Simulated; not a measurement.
## Molecular dynamics of CH$_{6}$GaN (part 1 of 2)

The run: molecular dynamics of CH$_{6}$GaN. Method and program: RKS PBE0-D4/def2-SVP.

One setting was made poor on purpose. It belongs to a series of runs on one base structure; here: dynamics from the last frame of an earlier run.

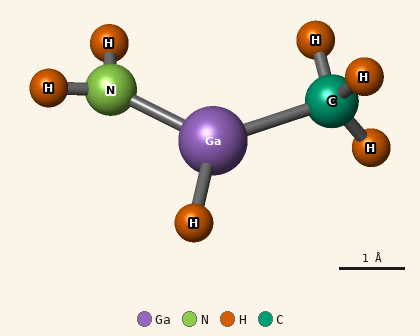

**Figure 1.** The structure as given in the input (ball-and-stick view, seen at a tilt). Sticks mark near contacts. Bond lengths as drawn: C–Ga 2.01 Å, C–H 1.14 to 1.18 Å, Ga–H 1.66 Å, Ga–N 1.84 Å and H–N 1.01 to 1.03 Å.

Input
```yaml
crystal:
  periodic: [false, false, false]
  atoms:
    - { symbol: Ga, position_ang: [0.031535, 0.031863, 0.03383] }
    - { symbol: "N", position_ang: [-0.124469, -0.460015, 1.802681] }
    - { symbol: H, position_ang: [-0.860182, -0.708342, 2.449231] }
    - { symbol: H, position_ang: [0.707696, -0.669552, 2.376614] }
    - { symbol: C, position_ang: [1.700676, -0.091485, -1.075916] }
    - { symbol: H, position_ang: [1.519332, -0.884614, -1.86978] }
    - { symbol: H, position_ang: [2.184486, 0.93254, -1.408237] }
    - { symbol: H, position_ang: [2.413376, -0.591232, -0.331407] }
    - { symbol: H, position_ang: [-1.431391, 0.54252, -0.557911] }
basis:
  gaussian: { orbitals: def2-SVP }
hamiltonian:
  xc: pbe0
  dispersion: d4
md:
  timestep: 3.0
  n_steps: 40
  ensemble: nvt_langevin
  temperature: 3000.0
  initial_velocities: maxwell_boltzmann
  seed: 329174
  friction: 0.001
```

Machine: 2 threads of Intel Xeon @ 2.90GHz (Ice Lake), 32 GiB of memory available, shared host.

Run as:
```bash
dft run input.yaml --threads 2 --pin off --max-ram 3072MiB --backend cpu --events-out ev --progress --plain --runs-dir out
```

What the program printed
```
Engine: dft, x86_64-unknown-linux-gnu
Functional definition: PBE0
  parameter a = 0.25
  parameter kappa = 0.804
  parameter beta = 0.06672455060314922
  exchange = (1 - a)*pbe_x(kappa = kappa, mu = beta*pi^2/3) + a*exact_x
  correlation = pbe_c(beta = beta)
995 factors; integrals over basis functions are off by at most 3.0e-4 eV
mean field evaluation 1: about -54974.6402 eV, gradient 6.7e1 eV
mean field evaluation 2: about -54954.8405 eV, gradient 1.1e2 eV
mean field evaluation 4: about -54984.0099 eV, gradient 7.0e0 eV
mean field evaluation 8: about -54984.1433 eV, gradient 9.2e-2 eV
mean field evaluation 16: about -54984.1433 eV, gradient 2.4e-5 eV
mean field -54984.14331525 eV, -2020.6299972444 hartree, gradient 2.4e-5 eV, S^2 0.000000; 0 other end points of the search recorded, 0 dependent functions left out
the calculation of the forces begins
reference -54984.14334447 eV, -2020.6299983185 hartree; 25, 25 occupied and 65, 65 virtual orbitals, 995 factors
md step     0: t =     0.00 fs  T =  2666.7 K  F+E_penalty+E_count = -54984.25625421 eV  E_kin = 3.102240 eV  (25 SCF iters)
these checks for a lower state are left out or cut short: starts, cluster_reference, orbital_swaps, neighbouring_geometries, increment
995 factors; integrals over basis functions are off by at most 7.4e-4 eV
mean field -54982.27607779 eV, -2020.5613775336 hartree, gradient 6.3e-5 eV, S^2 0.000000; 0 other end points of the search recorded, 0 dependent functions left out
[... from here on the field's lines of each further geometry are left out, up to the last ...]
md step     1: t =     3.00 fs  T =  1863.7 K  F+E_penalty+E_count = -54982.39206847 eV  E_kin = 2.168146 eV  (30 SCF iters, 11 dispersion substeps)
md step     2: t =     6.00 fs  T =  1947.2 K  F+E_penalty+E_count = -54983.36648875 eV  E_kin = 2.265286 eV  (31 SCF iters, 11 dispersion substeps)
md step     3: t =     9.00 fs  T =  1820.2 K  F+E_penalty+E_count = -54981.84097960 eV  E_kin = 2.117492 eV  (34 SCF iters, 11 dispersion substeps)
md step     4: t =    12.00 fs  T =  2403.9 K  F+E_penalty+E_count = -54978.80872818 eV  E_kin = 2.796609 eV  (35 SCF iters, 11 dispersion substeps)
md step     5: t =    15.00 fs  T =  1513.4 K  F+E_penalty+E_count = -54978.01324451 eV  E_kin = 1.760551 eV  (31 SCF iters, 11 dispersion substeps)
md step     6: t =    18.00 fs  T =  1818.3 K  F+E_penalty+E_count = -54978.50990914 eV  E_kin = 2.115272 eV  (34 SCF iters, 11 dispersion substeps)
md step     7: t =    21.00 fs  T =  5049.8 K  F+E_penalty+E_count = -54979.02490499 eV  E_kin = 5.874671 eV  (34 SCF iters, 11 dispersion substeps)
md step     8: t =    24.00 fs  T = 279395.8 K  F+E_penalty+E_count = -54950.25809334 eV  E_kin = 325.032365 eV  (62 SCF iters, 13 dispersion substeps)
md step     9: t =    27.00 fs  T = 1220780.3 K  F+E_penalty+E_count = -54969.19285556 eV  E_kin = 1420.182484 eV  (52 SCF iters, 103 dispersion substeps)
md step    10: t =    30.00 fs  T = 1316206.5 K  F+E_penalty+E_count = -54950.83231866 eV  E_kin = 1531.195686 eV  (65 SCF iters, 109 dispersion substeps)
md step    11: t =    33.00 fs  T = 1657373.7 K  F+E_penalty+E_count = -54957.20620445 eV  E_kin = 1928.089072 eV  (463 SCF iters, 105 dispersion substeps)
md step    12: t =    36.00 fs  T = 1649632.9 K  F+E_penalty+E_count = -54954.86647932 eV  E_kin = 1919.083919 eV  (304 SCF iters, 95 dispersion substeps)
md step    13: t =    39.00 fs  T = 1638263.7 K  F+E_penalty+E_count = -54954.56389473 eV  E_kin = 1905.857705 eV  (231 SCF iters, 95 dispersion substeps)
md step    14: t =    42.00 fs  T = 1627820.5 K  F+E_penalty+E_count = -54952.22292588 eV  E_kin = 1893.708654 eV  (230 SCF iters, 95 dispersion substeps)
md step    15: t =    45.00 fs  T = 1617490.0 K  F+E_penalty+E_count = -54949.04815301 eV  E_kin = 1881.690822 eV  (251 SCF iters, 95 dispersion substeps)
md step    16: t =    48.00 fs  T = 1604555.2 K  F+E_penalty+E_count = -54948.04133183 eV  E_kin = 1866.643242 eV  (319 SCF iters, 95 dispersion substeps)
md step    17: t =    51.00 fs  T = 1593802.6 K  F+E_penalty+E_count = -54946.97304870 eV  E_kin = 1854.134292 eV  (359 SCF iters, 95 dispersion substeps)
md step    18: t =    54.00 fs  T = 1587417.9 K  F+E_penalty+E_count = -54947.46466143 eV  E_kin = 1846.706749 eV  (279 SCF iters, 95 dispersion substeps)
md step    19: t =    57.00 fs  T = 1581014.7 K  F+E_penalty+E_count = -54949.73160656 eV  E_kin = 1839.257576 eV  (314 SCF iters, 95 dispersion substeps)
md step    20: t =    60.00 fs  T = 1569407.3 K  F+E_penalty+E_count = -54948.00381860 eV  E_kin = 1825.754225 eV  (330 SCF iters, 95 dispersion substeps)
md step    21: t =    63.00 fs  T = 1560102.8 K  F+E_penalty+E_count = -54946.68491073 eV  E_kin = 1814.929964 eV  (372 SCF iters, 95 dispersion substeps)
md step    22: t =    66.00 fs  T = 1548311.4 K  F+E_penalty+E_count = -54946.83916148 eV  E_kin = 1801.212512 eV  (264 SCF iters, 95 dispersion substeps)
md step    23: t =    69.00 fs  T = 1539854.3 K  F+E_penalty+E_count = -54948.69585308 eV  E_kin = 1791.374052 eV  (467 SCF iters, 95 dispersion substeps)
md step    24: t =    72.00 fs  T = 1529708.3 K  F+E_penalty+E_count = -54949.23607758 eV  E_kin = 1779.570830 eV  (468 SCF iters, 95 dispersion substeps)
md step    25: t =    75.00 fs  T = 1519515.0 K  F+E_penalty+E_count = -54946.23326611 eV  E_kin = 1767.712583 eV  (645 SCF iters, 95 dispersion substeps)
md step    26: t =    78.00 fs  T = 1507859.9 K  F+E_penalty+E_count = -54945.11711972 eV  E_kin = 1754.153721 eV  (780 SCF iters, 95 dispersion substeps)
md step    27: t =    81.00 fs  T = 1499062.6 K  F+E_penalty+E_count = -54945.77161297 eV  E_kin = 1743.919495 eV  (990 SCF iters, 95 dispersion substeps)
md step    28: t =    84.00 fs  T = 1492924.2 K  F+E_penalty+E_count = -54948.51956550 eV  E_kin = 1736.778458 eV  (2088 SCF iters, 95 dispersion substeps)
md step    29: t =    87.00 fs  T = 1486111.5 K  F+E_penalty+E_count = -54949.18397280 eV  E_kin = 1728.852893 eV  (1222 SCF iters, 95 dispersion substeps)
md step    30: t =    90.00 fs  T = 1473912.3 K  F+E_penalty+E_count = -54946.51717227 eV  E_kin = 1714.661077 eV  (1006 SCF iters, 95 dispersion substeps)
md step    31: t =    93.00 fs  T = 1463373.0 K  F+E_penalty+E_count = -54945.71155946 eV  E_kin = 1702.400286 eV  (1263 SCF iters, 95 dispersion substeps)
md step    32: t =    96.00 fs  T = 1454901.5 K  F+E_penalty+E_count = -54946.44489776 eV  E_kin = 1692.545061 eV  (1140 SCF iters, 95 dispersion substeps)
md step    33: t =    99.00 fs  T = 1446102.1 K  F+E_penalty+E_count = -54949.13148289 eV  E_kin = 1682.308446 eV  (1068 SCF iters)
md step    34: t =   102.00 fs  T = 1439928.5 K  F+E_penalty+E_count = -54948.77172422 eV  E_kin = 1675.126417 eV  (1105 SCF iters)
md step    35: t =   105.00 fs  T = 1431281.3 K  F+E_penalty+E_count = -54945.76239844 eV  E_kin = 1665.066773 eV  (1708 SCF iters)
md step    36: t =   108.00 fs  T = 1420497.0 K  F+E_penalty+E_count = -54944.97466855 eV  E_kin = 1652.520908 eV  (1271 SCF iters)
md step    37: t =   111.00 fs  T = 1409993.8 K  F+E_penalty+E_count = -54946.22459028 eV  E_kin = 1640.302151 eV  (1063 SCF iters)
md step    38: t =   114.00 fs  T = 1404717.0 K  F+E_penalty+E_count = -54949.19614909 eV  E_kin = 1634.163493 eV  (1204 SCF iters)
md step    39: t =   117.00 fs  T = 1395840.4 K  F+E_penalty+E_count = -54947.76147232 eV  E_kin = 1623.836987 eV  (726 SCF iters)
the calculation of the forces begins
reference -54946.98582625 eV, -2019.2644847102 hartree; 25, 25 occupied and 65, 65 virtual orbitals, 955 factors
955 factors; integrals over basis functions are off by at most 1.2e-3 eV
mean field evaluation 2112: about -54896.5092 eV, gradient 3.3e1 eV
mean field evaluation 2144: about -54946.9856 eV, gradient 7.1e-3 eV
mean field evaluation 2176: about -54924.2263 eV, gradient 3.6e1 eV
mean field evaluation 2208: about -54946.9856 eV, gradient 1.3e-3 eV
mean field evaluation 2240: about -54946.9855 eV, gradient 6.8e-3 eV
mean field evaluation 2272: about -54946.8933 eV, gradient 2.5e0 eV
mean field -54946.98572779 eV, -2019.2644810916 hartree, gradient 2.6e-10 eV, S^2 0.000000; 8 other end points of the search recorded, 0 dependent functions left out
the calculation of the forces begins
reference -54946.98582625 eV, -2019.2644847102 hartree; 25, 25 occupied and 65, 65 virtual orbitals, 955 factors
md step    40: t =   120.00 fs  T = 1388616.4 K  F+E_penalty+E_count = -54946.99813861 eV  E_kin = 1615.433046 eV  (966 SCF iters)
```

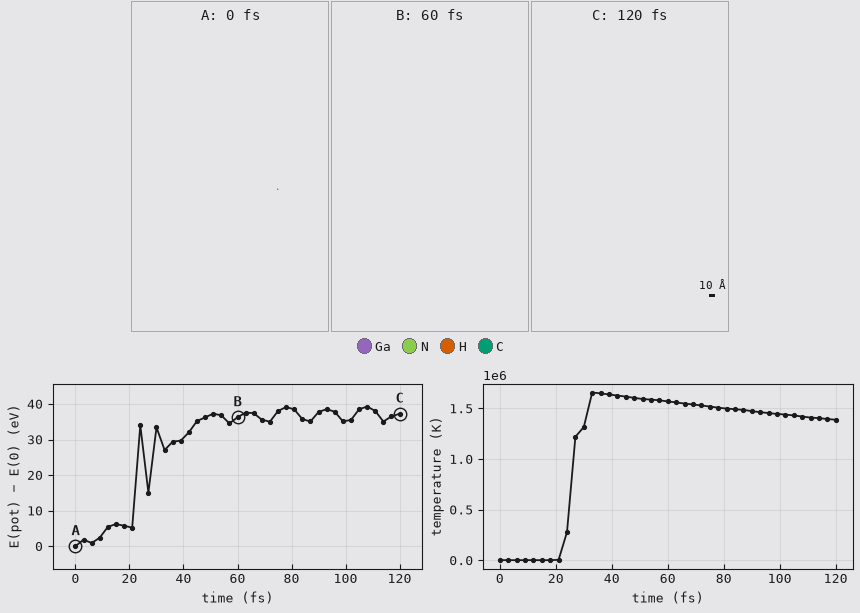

**Figure 2.** Frames of the molecular dynamics (ball-and-stick, seen at a tilt) above the curves, on which the letters mark them. The trajectory kept here has 41 frames over 120 fs. The temperature starts at 2667 K, ranges from 1513 to 1657374 K and averages 1475334 K over the second half. The potential energy ends 37.258 eV above its first value. After an unweighted best fit of the last frame on the first, the root-mean-square displacement is 171.24 Å, and H8 has moved furthest (422.59 Å).

```
Total energy: -54946.99823708 eV, -2019.2649407996 hartree
Atom 0 at     0.230506    -0.521172     0.680533 Å, force    -0.280148    -0.726759    -0.694011 eV/Å
Atom 1 at    10.402442    -7.361167   -12.131389 Å, force    -0.018628     0.011379     0.014381 eV/Å
Atom 2 at  -161.315844   106.654564   181.206565 Å, force     0.000005    -0.000002    -0.000001 eV/Å
Atom 3 at     4.562644    -3.802992    -7.660042 Å, force     0.017954    -0.010834    -0.013175 eV/Å
Atom 4 at   -31.558970     4.155542   -18.051843 Å, force    -0.000002    -0.000003    -0.000007 eV/Å
Atom 5 at    -2.897194     7.299569    -5.763081 Å, force    -4.310699     0.696885    -1.343311 eV/Å
Atom 6 at    -0.263777    -1.798252    -0.537388 Å, force     0.280785     0.726213     0.692801 eV/Å
Atom 7 at   417.189784   -44.075294   191.623203 Å, force    -0.000005     0.000001    -0.000000 eV/Å
Atom 8 at    -4.257173     7.519370    -6.186819 Å, force     4.310736    -0.696881     1.343322 eV/Å
Dipole moment:    -5.833975    -0.510479    -6.268144 e Å
```

Trajectory as extended XYZ (Å, eV, eV/Å), 41 frames, from step=0 to step=40
```
9
Properties=species:S:1:pos:R:3:forces:R:3 step=0 time_fs=0.0 energy=-54984.25625 temperature=2666.7
Ga    0.0315    0.0319    0.0338   -1.3021   0.4111  -0.3399
N    -0.1245   -0.4600    1.8027    1.6261  -0.3102   0.5500
H    -0.8602   -0.7083    2.4492   -0.8349   0.2903  -0.5454
H     0.7077   -0.6696    2.3766   -0.1152   0.1582  -0.7332
C     1.7007   -0.0915   -1.0759    1.0133   0.0237   1.0866
H     1.5193   -0.8846   -1.8698    0.2496   1.2294   0.3892
H     2.1845    0.9325   -1.4082   -1.0978  -2.1057   0.2872
H     2.4134   -0.5912   -0.3314   -0.4078   0.6414  -0.9685
H    -1.4314    0.5425   -0.5579    0.8689  -0.3382   0.2740
9
Properties=species:S:1:pos:R:3:forces:R:3 step=1 time_fs=3.0 energy=-54982.39207 temperature=1863.7
Ga    0.0281    0.0544    0.0267    1.4824  -1.0239   1.3988
N    -0.1062   -0.5278    1.7936    0.9682  -1.4252   4.9293
H    -1.0133   -0.6027    2.5843    3.6134   0.4709  -3.4978
H     0.8633   -0.8427    2.4027   -3.7632   1.1732  -2.2678
C     1.6892   -0.1184   -1.0464    0.8355  -5.5741   1.6650
H     1.4346   -0.8968   -2.0012    1.0461   1.8549   2.7665
H     2.0097    0.7480   -1.4489    0.9096   3.6864  -1.8968
H     2.7344   -0.4128   -0.3364   -3.2109   0.1738  -2.1527
H    -1.3538    0.3422   -0.3179   -1.8812   0.6641  -0.9447
9
Properties=species:S:1:pos:R:3:forces:R:3 step=2 time_fs=6.0 energy=-54983.36649 temperature=1947.2
Ga    0.0269    0.0751    0.0211    1.1752  -1.5285   2.3828
N    -0.0821   -0.6020    1.8124   -2.1078   1.8837  -4.2764
H    -0.8505   -0.4433    2.4208   -0.7317   0.1333   0.5314
H     0.6942   -0.9014    2.2423    3.6568  -1.4445   2.4378
C     1.6804   -0.1865   -1.0066    2.5896   4.8850  -0.5501
H     1.4346   -0.7483   -1.8871    0.3830  -1.3504  -0.4928
H     1.9232    0.8888   -1.6422   -1.0543  -2.2874   1.7033
H     2.7705   -0.2068   -0.5313   -2.4311  -0.9793  -0.7616
H    -1.4268    0.2136   -0.1716   -1.4796   0.6881  -0.9744
9
Properties=species:S:1:pos:R:3:forces:R:3 step=3 time_fs=9.0 energy=-54981.84098 temperature=1820.2
Ga    0.0276    0.0928    0.0179   -0.6939  -1.8963   2.4877
N    -0.0702   -0.6627    1.8055    6.7866  -2.4278  -3.7104
H    -0.7438   -0.2639    2.3117   -3.3164   1.6970   3.4135
H     0.8408   -1.0770    2.3011   -3.1088   1.6199  -1.0357
C     1.6874   -0.2162   -0.9727   -9.3713   5.0971  -2.4359
H     1.4638   -0.7165   -1.8186   -0.4716  -3.0737  -2.9828
H     1.7546    0.8384   -1.6730   -0.7794  -1.7123   1.6025
H     2.5780   -0.0773   -0.7818    9.9408   0.1350   3.3032
H    -1.6083    0.1550   -0.1205    1.0140   0.5611  -0.6421
9
Properties=species:S:1:pos:R:3:forces:R:3 step=4 time_fs=12.0 energy=-54978.80873 temperature=2403.9
Ga    0.0272    0.1068    0.0161   -2.0911  -2.3978   3.3650
N    -0.0112   -0.7402    1.7751   -5.6987   4.9074  -0.7279
H    -0.9242    0.0634    2.4922    3.9422  -3.5489  -2.3361
H     0.7365   -1.1093    2.2792    1.7004  -0.2689   1.7741
C     1.6249   -0.2051   -0.9545    4.0284  -1.9110  -3.3244
H     1.4497   -0.9380   -2.0027    0.8232   1.2898   3.3844
H     1.5260    0.6396   -1.5588    0.1750   2.6334  -1.5570
H     3.2307    0.0733   -0.7482   -4.7299  -1.2436  -0.1187
H    -1.7050    0.1524   -0.1243    1.8506   0.5395  -0.4594
9
Properties=species:S:1:pos:R:3:forces:R:3 step=5 time_fs=15.0 energy=-54978.01325 temperature=1513.4
Ga    0.0227    0.1162    0.0176   -1.7487  -2.5074   3.5631
N     0.0155   -0.7892    1.7376   -1.9615   3.4728   3.0873
H    -0.7785    0.0833    2.4616    3.1360  -3.7437  -2.4117
H     0.7832   -1.1744    2.4137   -1.6335   1.4095  -1.6171
C     1.5908   -0.2104   -0.9570    3.1140  -0.6337  -3.9765
H     1.4933   -1.0351   -1.8710    0.6043   1.6530   2.6194
H     1.3242    0.6676   -1.5755    1.1060   0.5755  -0.7027
H     3.4799    0.1124   -0.7305   -4.1148  -0.7401  -0.2105
H    -1.6475    0.1974   -0.1664    1.4981   0.5142  -0.3513
9
Properties=species:S:1:pos:R:3:forces:R:3 step=6 time_fs=18.0 energy=-54978.50991 temperature=1818.3
Ga    0.0146    0.1210    0.0231    1.0773  -2.8469   3.1950
N     0.0303   -0.8157    1.7184    4.2393  -5.1901  -6.5027
H    -0.3709   -0.2271    2.2162   -6.4493   7.1941   6.4164
H     0.6819   -1.1308    2.4134    1.4311  -0.6791  -0.4900
C     1.5765   -0.2217   -0.9874    2.7096  12.1985   3.4272
H     1.5780   -0.9923   -1.4955    0.2607  -8.4390  -5.8776
H     1.2407    0.7596   -1.6662    1.7820  -2.3869   0.5362
H     3.3836    0.0765   -0.7296   -4.3132  -0.6034  -0.2453
H    -1.4554    0.2686   -0.2501   -0.7375   0.7528  -0.4591
9
Properties=species:S:1:pos:R:3:forces:R:3 step=7 time_fs=21.0 energy=-54979.02490 temperature=5049.8
Ga    0.0081    0.1218    0.0334    2.6080  -2.8397   3.0264
N     0.0746   -0.8708    1.6612   -4.1248   5.0789   2.2323
H    -0.5233    0.0706    2.5108    1.6718  -3.5634  -3.1512
H     0.6910   -1.1479    2.3822    1.6797  -0.5444   0.4177
C     1.5799   -0.1441   -0.9915    5.0168  -2.1379  -2.1079
H     1.6809   -1.6785   -1.6372   -0.6517   4.3240   1.4660
H     1.3259    0.6616   -1.7328    0.8688  -0.9897  -0.8007
H     2.9209   -0.0093   -0.7546   -4.6182  -0.3307  -0.2839
H    -1.3224    0.3908   -0.3758   -2.4504   1.0029  -0.7985
9
Properties=species:S:1:pos:R:3:forces:R:3 step=8 time_fs=24.0 energy=-54950.25809 temperature=279395.8
Ga    0.0051    0.1189    0.0484    0.3514  -1.4190   0.1165
N     0.0963   -0.8922    1.6212   -1.3302   3.3438   5.6668
H    -0.5369    0.0647    2.5217    1.8971  -3.5555  -3.1773
H     0.8261   -1.2061    2.3930   -1.4490   0.9391  -2.6867
C     1.6195   -0.0826   -1.0069  -167.2697  12.8810 -74.5150
H     1.7304   -1.9910   -1.6669   -0.4956   3.3296   1.0868
H     1.4859    0.4912   -1.8814    0.3846   0.1109  -0.9907
H     2.0628   -0.1248   -0.8112  167.3089 -15.6192  73.9798
H    -1.4001    0.6015   -0.5634    0.6024  -0.0106   0.5197
9
Properties=species:S:1:pos:R:3:forces:R:3 step=9 time_fs=27.0 energy=-54969.19286 temperature=1220780.3
Ga    0.0029    0.1155    0.0639   -2.1243  -0.5521   4.9217
N     0.1152   -0.8938    1.6166   -4.7233   3.3209  -1.3988
H    -0.3907   -0.2360    2.2586    0.0766  -1.0410  -0.2767
H     0.8291   -1.1807    2.1657    3.7760  -1.3287   1.5620
C     0.4520    0.0704   -1.5575    7.7950  -1.5665  -6.7245
H     1.7418   -2.0241   -1.6013   -1.0341   1.2127  -0.0187
H     1.6851    0.3347   -2.1291   -4.2936  -0.0061   1.1094
H    15.6133   -1.5823    5.4815   -0.0063   0.0004  -0.0027
H    -1.4300    0.8034   -0.7019    0.5339  -0.0396   0.8283
9
Properties=species:S:1:pos:R:3:forces:R:3 step=10 time_fs=30.0 energy=-54950.83232 temperature=1316206.5
Ga   -0.0005    0.1112    0.0858   -0.5698  -1.2511  -3.7855
N     0.1080   -0.8726    1.5995   72.0848 -48.9655 -73.1885
H    -0.2348   -0.6278    1.9762  -67.5880  47.7350  75.9303
H     1.1636   -1.2717    2.0722   -4.7582   1.8191  -2.1725
C    -0.6537    0.2104   -2.1548    1.9522  -0.2813   3.1463
H     1.6690   -1.9636   -1.5333   -0.4063   0.6611   0.0889
H     1.5231    0.1751   -2.2933   -2.0952   0.4206   0.7251
H    29.1420   -3.0429   11.7398   -0.0018   0.0001  -0.0008
H    -1.4174    1.0016   -0.7630    1.3824  -0.1381  -0.7433
9
Properties=species:S:1:pos:R:3:forces:R:3 step=11 time_fs=33.0 energy=-54957.20620 temperature=1657373.7
Ga   -0.0042    0.1036    0.1026   -0.9055   0.5086  -1.5295
N     0.5480   -1.1529    1.1242   -6.8794   0.6907  -8.6262
H    -5.8870    3.0809    8.2188    0.0010  -0.0002  -0.0006
H     1.0906   -1.2063    1.8073    6.6167  -0.4222   8.2055
C    -1.7394    0.3464   -2.7290    0.8124   0.4644   1.5611
H     1.5580   -1.8637   -1.4550   -0.3920   1.9317  -0.5796
H     1.1850    0.0593   -2.4024   -0.0378  -1.7862   1.0171
H    42.6409   -4.5029   17.9779   -0.0007   0.0001  -0.0002
H    -1.3003    1.1950   -0.8889    0.7852  -1.3869  -0.0478
9
Properties=species:S:1:pos:R:3:forces:R:3 step=12 time_fs=36.0 energy=-54954.86648 temperature=1649632.9
Ga   -0.0097    0.0964    0.1178   -0.0106  -0.3985  -1.5558
N     0.9479   -1.4288    0.5935    0.5333   1.7976   2.4848
H   -11.5099    6.7767   14.4458    0.0004  -0.0001  -0.0001
H     1.5866   -1.1745    2.2601   -1.5496  -0.4022  -3.8016
C    -2.8134    0.4852   -3.2941    0.1308   0.0330   0.1107
H     1.4043   -1.6149   -1.4327   -1.0521   2.5968  -0.3168
H     0.8459   -0.2064   -2.4260    0.7221  -2.2706   1.4125
H    56.1011   -5.9507   24.1952   -0.0004   0.0001   0.0000
H    -1.1246    1.2702   -1.0061    1.2261  -1.3562   1.6663
```

The PBE0-D4/def2-SVP dynamics run behind this (9 atoms in its input) took 9.5 min of wall time on 2 threads of Intel Xeon Platinum 8375C (Ice Lake). The machine was shared, so the time is rough. The program was a development build.
